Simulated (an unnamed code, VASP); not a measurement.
**LaMg (linear La-Mg chain) in two plane-wave programs**

Aim: how closely do two programs agree when they are given the same cell, functional and k mesh? The structure shown is the end of the unnamed-code relaxation below.

Program: the unnamed code. Level of theory: plane waves, with VASP 6.6.1 beside it; single point at PBE. Results are calculated unless marked as measured.

## (1) Set-up

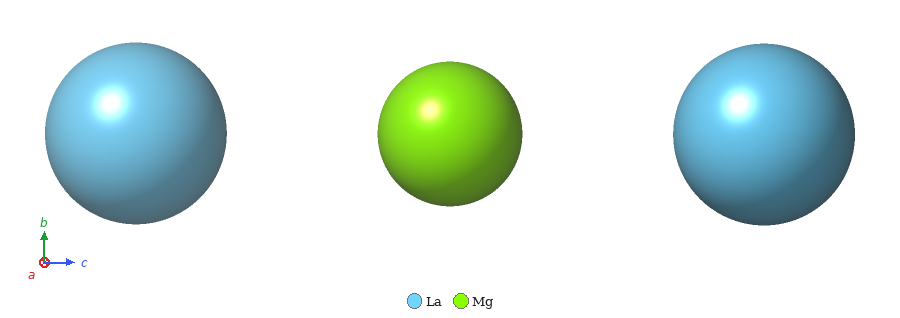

The cell as given, from the side, with the c axis across the page (lanthanum blue, magnesium green). Some periodic images of atoms are drawn too.

The cell holds 2 atoms: 1 La and 1 Mg. Its edges and angles: a = 7.500 Å, b = 7.500 Å, c = 6.751 Å, α = 90.0°, β = 90.0°, γ = 90.0°. Vacuum lies along a and b. The structure's axis is c.

Structure file:

```cif
data_structure
_symmetry_space_group_name_H-M 'P 1'
_symmetry_Int_Tables_number 1
_cell_length_a 7.5000
_cell_length_b 7.5000
_cell_length_c 6.7512
_cell_angle_alpha 90.000
_cell_angle_beta 90.000
_cell_angle_gamma 90.000
_cell_volume 379.76
loop_
_atom_site_label
_atom_site_type_symbol
_atom_site_fract_x
_atom_site_fract_y
_atom_site_fract_z
_atom_site_occupancy
La1 La 0.50000 0.50000 0.00000 1
Mg2 Mg 0.50000 0.50000 0.50000 1
```

## (2) the unnamed code: relaxation, PBE

The unnamed code runs on its default PAW (the set named soft_2) files.

This run makes the geometry at which the two programs are then compared.

input.yaml

```yaml
crystal:
  lattice:
    - [7.5, 0.0, 0.0]
    - [0.0, 7.5, 0.0]
    - [0.0, 0.0, 6.7512]
  atoms:
    - { symbol: La, position: [0.5, 0.5, 0.0], spin: 1.0 }
    - { symbol: Mg, position: [0.5, 0.5, 0.5], spin: 0.5 }
magnetization:
  spin_polarized: true
kpoints:
  mp_grid: { grid: [1, 1, 12] }
scf:
  occupations: { method: fermi_dirac, width: 0.05 }
hamiltonian:
  xc: pbe
relax:
  cell: { fix: [a, b, alpha, beta, gamma] }
  max_steps: 60
```

The run is started by

```sh
dft run input.yaml --threads 4 --pin off --max-ram 8192MiB --backend cpu --events-out ev --progress --plain --runs-dir out
```

Numbers of over 12 decimals in the logs are rounded to 6 here.

What it wrote:

```text
Engine: dft, aarch64-unknown-linux-gnu
Pseudopotentials: kind: paw
Pseudopotential: La, paw, valence charge 11, recommended cutoff 420 eV (normal), La.paw
Pseudopotential: Mg, paw, valence charge 10, recommended cutoff 420 eV (normal), Mg.paw
Functional definition: PBE
  parameter kappa = 0.804
  parameter beta = 0.066725
  exchange = pbe_x(kappa = kappa, mu = beta*pi^2/3)
  correlation = pbe_c(beta = beta)
Crystal: 2 atoms, lattice volume = 379.755 Å³
Basis set: ecut = 420 eV, 7391 PW (Γ), exchange–correlation on 108×108×96 points (8 copies of the dense FFT grid, shifted against one another)
Bands: 16, of which v1, the nominal top of the filled ones, is band 11 counted from 1 (10 counted from 0)
Symmetry: 16 space group operations
Space group: P4/mmm (ITA 123), of the structure as read, at distance tolerance 7.2e-5 Å
Magnetic group: BNS 123.339 (UNI 999), of the structure as read, at distance tolerance 7.2e-5 Å
k-points: 7 of 12
Non-local potential: La, projectors of the file, l = 0: 3, l = 1: 2, l = 2: 2, l = 3: 3
Non-local potential: Mg, projectors of the file, l = 0: 3, l = 1: 2, l = 2: 1
PAW form: soft (Blöchl's): semilocal exchange-correlation on the pseudo side does not see the compensation charge
PAW one-centre angular grid: La, 590 points (default); XC on 64 Gauss nodes
PAW one-centre angular grid: Mg, 110 points (default); XC on 64 Gauss nodes
Initial density: superposition of atomic densities (neutral atoms: chi_scale 0, normalization atom)
Starting moments: Σ|m| = 1.5 μB on 2 of 2 sites
Initial wavefunctions: pseudopotential atomic-orbital guess
Functional: x = pbe(κ = 0.804, μ = 0.219515), c = pbe(β = 0.066725)
SCF iter   1: F=—  HF=-8169.851379 eV  |F-HF|=—  |Δ(HF+E_count)|=         —  Δρ=4.10e-2 (↑4.10e-2 ↓1.27e-2)  dr2=1.03e1  dr2_m=1.70e0  M=2.055 μB ∫|m|=2.055 μB  β_m=0.30  ethr=3.10e-3  ⟨swp⟩=6.4  Hψ=4319  notcnv=0
Mixer restart at iter 1: flushing history
automatic band count: the SCF goes on with 20 bands, as 16 were too few: the levels above may hold too much charge
automatic band count: the SCF goes on with 28 bands, as 20 were too few: the levels above may hold too much charge
preconditioner: auto → LDOS  [metal: Δε(μ)=0.013 eV  Ē_g=2.636 eV  σ=0.050 eV  W_gap=0.07  n_scr=30 (ndim 8)  ℏωp=4.3 eV  f_vac=0.464  D(μ)=23.93/eV (n_scr^D=254)]
spin=Collinear: LDOS preconditioning applied to the charge; magnetization (m = ρ↑ − ρ↓) channel mixes plain (no charge-response kernel on spin).
SCF iter   2: F=—  HF=-8169.587906 eV  |F-HF|=—  |Δ(HF+E_count)|=   2.63e-1  Δρ=1.82e-2 (↑1.82e-2 ↓9.95e-3)  dr2=3.21e0  dr2_m=3.64e-1  M=2.123 μB ∫|m|=2.123 μB  β_m=0.41  ethr=3.10e-3  ⟨swp⟩=2.0  Hψ=605  notcnv=0  defer=19
SCF iter   3: F=—  HF=-8169.510198 eV  |F-HF|=—  |Δ(HF+E_count)|=   7.77e-2  Δρ=8.62e-3 (↑8.62e-3 ↓7.39e-3)  dr2=3.68e-1  dr2_m=1.86e-1  M=2.109 μB ∫|m|=2.109 μB  β_m=0.50  ethr=3.10e-3  ⟨swp⟩=2.0  Hψ=495  notcnv=0  defer=21
SCF iter   4: F=—  HF=-8169.529871 eV  |F-HF|=—  |Δ(HF+E_count)|=   1.97e-2  Δρ=6.81e-3 (↑6.81e-3 ↓4.39e-3)  dr2=1.26e-1  dr2_m=9.64e-2  M=2.146 μB ∫|m|=2.146 μB  β_m=0.75  ethr=1.75e-3  ⟨swp⟩=2.0  Hψ=517  notcnv=0  defer=19
SCF iter   5: F=—  HF=-8169.594758 eV  |F-HF|=—  |Δ(HF+E_count)|=         —  Δρ=4.65e-3 (↑4.65e-3 ↓1.18e-3)  dr2=6.85e-2  dr2_m=1.99e-2  M=2.240 μB ∫|m|=2.240 μB  β_m=0.75  ethr=5.98e-4  ⟨swp⟩=2.9  Hψ=769  notcnv=0  defer=20
Mixer restart at iter 5: flushing history
SCF iter   6: F=—  HF=-8169.609096 eV  |F-HF|=—  |Δ(HF+E_count)|=   1.43e-2  Δρ=2.32e-3 (↑2.32e-3 ↓7.02e-4)  dr2=2.53e-2  dr2_m=4.34e-3  M=2.215 μB ∫|m|=2.215 μB  β_m=0.64  ethr=3.26e-4  ⟨swp⟩=2.1  Hψ=584  notcnv=0  defer=19
SCF iter   7: F=—  HF=-8169.606772 eV  |F-HF|=—  |Δ(HF+E_count)|=   2.32e-3  Δρ=5.26e-4 (↑5.26e-4 ↓5.13e-4)  dr2=6.22e-3  dr2_m=3.48e-5  M=2.227 μB ∫|m|=2.227 μB  β_m=0.82  ethr=1.21e-4  ⟨swp⟩=2.1  Hψ=535  notcnv=0  defer=19
SCF iter   8: F=—  HF=-8169.611700 eV  |F-HF|=—  |Δ(HF+E_count)|=   4.93e-3  Δρ=1.43e-3 (↑1.43e-3 ↓2.53e-4)  dr2=1.16e-2  dr2_m=1.35e-3  M=2.227 μB ∫|m|=2.227 μB  β_m=0.84  ethr=2.96e-5  ⟨swp⟩=2.2  Hψ=679  notcnv=0  defer=18  recentre
[...]
SCF iter  16: F=—  HF=-8169.611610 eV  |F-HF|=—  |Δ(HF+E_count)|=  1.36e-10  Δρ=2.78e-7 (↑2.78e-7 ↓1.11e-7)  dr2=5.53e-10  dr2_m=6.56e-11  M=2.203 μB ∫|m|=2.203 μB  β_m=0.83  ethr=1.51e-10  ⟨swp⟩=1.1  Hψ=394  notcnv=0  defer=19
SCF iter  17: F=-8169.611610 eV  HF=-8169.611610 eV  |F-HF|=1.05e-10  |Δ(HF+E_count)|=  4.50e-10  Δρ=1.68e-7 (↑1.68e-7 ↓5.71e-8)  dr2=1.44e-10  dr2_m=2.63e-11  M=2.203 μB ∫|m|=2.203 μB  ethr=2.63e-12  ⟨swp⟩=1.2  Hψ=1142  notcnv=0
SCF 1 converged in 17 iterations: F = -8169.611610 eV  dr2 = 1.44e-10
  greatest PAW one-centre occupation: 1.000 electrons in one spin orbital (limit 2), on the Mg atom at site 1 (counted from 0), in its partial waves of l = 0
relax step   1: F+E_penalty+E_count = -8169.61160990 eV  Δ(F+E_penalty+E_count) = +0.000e0 eV  max|allowed force component| = 6.311e-30 eV/Å  Δτ_max = 0.0000 Å  P = -0.272 GPa  Ω = 379.755 Å³  fix = [a, b, alpha, beta, gamma]  reactions: a -0.424, b -0.424 GPa  (17 SCF iters, dr2 threshold 1.00e-7 eV, accepted)
Bands: 28, of which v1, the nominal top of the filled ones, is band 11 counted from 1 (10 counted from 0)
Initial density: handed on by an earlier stage of this run
Starting moments: Σ|m| = 1.5 μB on 2 of 2 sites; this step starts from the density that it was given
Initial wavefunctions: pseudopotential atomic-orbital guess (no wavefunctions were taken with the density)
iter 1 solved again at ethr=1.56e-6 eV; its pass at ethr=3.10e-3 eV (dr2=3.27e-4 eV) is discarded
SCF iter   1: F=—  HF=-8169.611689 eV  |F-HF|=—  |Δ(HF+E_count)|=         —  Δρ=3.60e-7 (↑3.60e-7 ↓2.70e-7)  dr2=3.13e-10  dr2_m=2.37e-10  M=2.203 μB ∫|m|=2.203 μB  β_m=0.65  ethr=1.56e-6  ⟨swp⟩=2.9  Hψ=2755  notcnv=0
eigensolver tolerance schedule: the retry pair's looser diagonalisation over-reported the residual by 1046559.06 of it (diagonalisation noise at an unbounded share of the residual, at the tolerance the schedule requests for it); recorded, not acted on — ethr = c·dr2/N_el stays at c = 1.0e-1
preconditioner: auto → LDOS  [metal: Δε(μ)=0.106 eV  Ē_g=2.488 eV  σ=0.050 eV  W_gap=0.42  n_scr=18 (ndim 8)  ℏωp=4.3 eV  f_vac=0.452  D(μ)=7.62/eV (n_scr^D=40)]
spin=Collinear: LDOS preconditioning applied to the charge; magnetization (m = ρ↑ − ρ↓) channel mixes plain (no charge-response kernel on spin).
SCF iter   2: F=—  HF=-8169.611610 eV  |F-HF|=—  |Δ(HF+E_count)|=   7.89e-5  Δρ=2.14e-7 (↑2.14e-7 ↓1.84e-7)  dr2=3.77e-10  dr2_m=4.03e-11  M=2.203 μB ∫|m|=2.203 μB  β_m=0.41  ethr=1.49e-12  ⟨swp⟩=5.2  Hψ=1085  notcnv=0
SCF iter   3: F=—  HF=-8169.611610 eV  |F-HF|=—  |Δ(HF+E_count)|=  4.00e-11  Δρ=1.39e-7 (↑1.39e-7 ↓1.25e-7)  dr2=1.02e-10  dr2_m=3.78e-11  M=2.203 μB ∫|m|=2.203 μB  β_m=0.52  ethr=1.49e-12  ⟨swp⟩=1.0  Hψ=392  notcnv=0
SCF iter   4: F=—  HF=-8169.611610 eV  |F-HF|=—  |Δ(HF+E_count)|=  7.37e-11  Δρ=1.39e-7 (↑1.39e-7 ↓8.16e-8)  dr2=9.97e-11  dr2_m=2.87e-11  M=2.203 μB ∫|m|=2.203 μB  β_m=0.76  ethr=1.00e-12  ⟨swp⟩=1.0  Hψ=392  notcnv=0
SCF iter   5: F=—  HF=-8169.611610 eV  |F-HF|=—  |Δ(HF+E_count)|=  8.28e-11  Δρ=9.41e-8 (↑9.41e-8 ↓6.31e-8)  dr2=6.51e-11  dr2_m=3.98e-12  M=2.203 μB ∫|m|=2.203 μB  β_m=0.77  ethr=1.00e-12  ⟨swp⟩=2.4  Hψ=473  notcnv=0
SCF iter   6: F=—  HF=-8169.611610 eV  |F-HF|=—  |Δ(HF+E_count)|=  3.55e-11  Δρ=1.31e-7 (↑1.31e-7 ↓2.18e-8)  dr2=7.13e-11  dr2_m=1.55e-11  M=2.203 μB ∫|m|=2.203 μB  β_m=0.89  ethr=1.00e-12  ⟨swp⟩=1.4  Hψ=405  notcnv=0
SCF iter   7: F=-8169.611610 eV  HF=-8169.611610 eV  |F-HF|=1.09e-11  |Δ(HF+E_count)|=    0.00e0  Δρ=4.11e-8 (↑4.11e-8 ↓3.88e-8)  dr2=3.07e-12  dr2_m=3.70e-12  M=2.203 μB ∫|m|=2.203 μB  ethr=1.00e-12  ⟨swp⟩=4.9  Hψ=1336  notcnv=0
SCF 2 converged in 7 iterations: F = -8169.611610 eV  dr2 = 3.07e-12
relax step   2: F+E_penalty+E_count = -8169.61160990 eV  Δ(F+E_penalty+E_count) = -2.174e-10 eV  max|allowed force component| = 7.889e-30 eV/Å  Δτ_max = 0.0000 Å  P = -0.272 GPa  Ω = 379.755 Å³  fix = [a, b, alpha, beta, gamma]  reactions: a -0.424, b -0.424 GPa  stress off target by 3.20e-2 GPa on what of the cell is left free  SCF on the basis re-selected at this cell (its energy is not comparable with the rows above)  (7 SCF iters)
basis re-selected at this cell: Δ(F+E_penalty+E_count) = -2.174e-10 eV, ΔP = -0.000 GPa vs the last step (what re-selecting the basis moved, of the pressure what is left beyond the Pulay correction that the steps carried, after the strain that the cell walked since its last selection, with what the two solves' SCF thresholds leave and, on support functions, any second-order correction that the steps lacked; it is no  [...]
SCF converged after 7 iterations
Magnetization: 2.2035 μB (11.6017 up, 9.3983 down)
Absolute magnetization: 2.2036 μB (∫|ρ↑−ρ↓|, with the PAW one-centre terms)
Spin contamination: 0.0036 ħ² per cell (⟨S²⟩ above its minimum at these occupations)
Per-site moments (μB) at R_I (Å): [(0.790165, 1.392435), (0.128314, 1.392435)]
Free energy (F): -8169.611610 eV
Harris-Foulkes:  -8169.611610 eV  (|F-HF|=1.09e-11)
Internal energy: -8169.540118 eV  (E = F + TS)
E sigma→0 (E₀):  -8169.575864 eV
Entropy (-TS):   -0.071492 eV (-35.746 meV/atom)
Fermi energy:    -0.905291 eV
--- Per-component energies (eV) ---
  E_band       = -613.931413
  E_kinetic    = 260.202690
  E_local      = -3521.463250  (includes V_loc(G=0)·N_el)
  E_nonlocal   = 194.433404
  E_hartree    = 1361.294718
  E_xc         = -160.899195
  E_vxc        = -175.040334  (∫ρ·V_xc dr)
  E_paw        = -5710.810638  (= ΣΔE_a)
  E_vpaw       = -94.653360  (= ΣTr[D̂ρ^β])
  E_aug_tail   = -0.000003  (compensation charges beyond the density's cutoff)
  E_ewald      = -592.297845
  E_smearing   = -0.071492  (= −TS)
  E_closure    = -0.000000  (closes the sum)
  Σ components = -8169.611610   (vs F -8169.611610, Δ=0.00e0)
--- Forces (eV/Å), atoms counted from 1 ---
  atom   1  La    -0.00000000    -0.00000000     0.00000000
  atom   2  Mg     0.00000000    -0.00000000     0.00000000
  max |Σ_I F_I| component: 1.58e-29 eV/Å
--- Stress (GPa, compression-positive) ---
       -0.423804       0.000000       0.000000
        0.000000      -0.423804       0.000000
        0.000000       0.000000       0.031995
  P = ⅓ Tr σ = -0.2719 GPa (-2.719 kbar)
--- Relaxed structure (1 steps of the walk, 1 accepted, 1 SCFs on fresh bases) ---
  F+E_penalty+E_count = -8169.61160990 eV   max|allowed force component| = 7.889e-30 eV/Å   (the final SCF, on the basis selected at the relaxed cell)
  cell:  # Å, volume = 379.7550 Å³
    - [7.5, 0.0, 0.0]
    - [0.0, 7.5, 0.0]
    - [0.0, 0.0, 6.7512]
  atoms:
    - { symbol: La, position: [0.5, 0.5, 0.0] }
    - { symbol: Mg, position: [0.5, 0.5, 0.500000] }
```

Wall time 6.9 s (4 threads of Arm Neoverse V1, shared host); peak memory 0.7 GiB.

In the SCF lines HF is the Harris–Foulkes energy and dr2 the Hartree energy of the density residual, in eV; the loop may stop once dr2 is under the threshold and the program's other checks hold. Hψ counts applications of the Hamiltonian.

[end of part 1 of 2]

[Lines on the potential files, build, host, timing and source positions are cut from VASP's logs without a mark.]

[Logs are printed without paths, hosts, clocks, repeated set-up lines and the standing remarks that a program may print on its own settings, such as how far it seeks lower states.]

[Hosts, paths, dates, database ids (printed as entryN), source tags and the programs' standing remarks are cut or masked in the printed files.]
